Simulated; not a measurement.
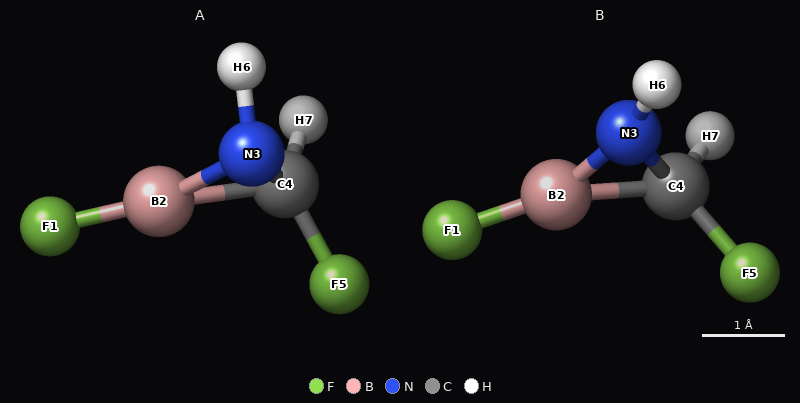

Two geometries of CH2BF2N, drawn at one scale. One is the start of a relaxation, the other its converged end. Style: ball-and-stick. Shown at a tilt.

These are results of an electronic-structure code, RKS PBE0-D4/6-31G, not measurements. (no spin polarisation; force threshold 0.02 eV/Å; at most 40 steps)

### Which one is relaxed?

Structure B is the relaxed one. The run prepares the start of a later molecular dynamics calculation, from a guessed geometry. H6 moves most after the best rigid fit: 0.55 Å. By element the largest moves are H 0.55 Å, N 0.45 Å, F 0.24 Å, C 0.18 Å, B 0.13 Å. Near-neighbour distances that change, for instance: B2–N3 1.541 → 1.365 Å, B2–C4 1.619 → 1.543 Å, N3–H6 1.069 → 1.005 Å, N3–C4 1.406 → 1.470 Å. Among the angles between lasting bonds that change: B2–N3–H6 107.4° → 158.3°, C4–N3–H6 108.2° → 135.9°, F5–C4–H7 122.1° → 108.2°. The energy falls by 173.6 kJ/mol in 11 accepted moves (12 points after the start). The largest force component goes from 4.4 to 0.0043 eV/Å. The line search rejected the trial step at point 4 of the run, counted from 0.

The PBE0-D4/6-31G relaxation behind this (7 atoms in its input) took 23 s on one thread of Arm Neoverse V1. Command: `dft run input.yaml --threads 1 --pin off --max-ram 2048MiB --backend cpu --events-out ev --progress --plain --runs-dir out`. The host was shared with other jobs. The program was a development build.
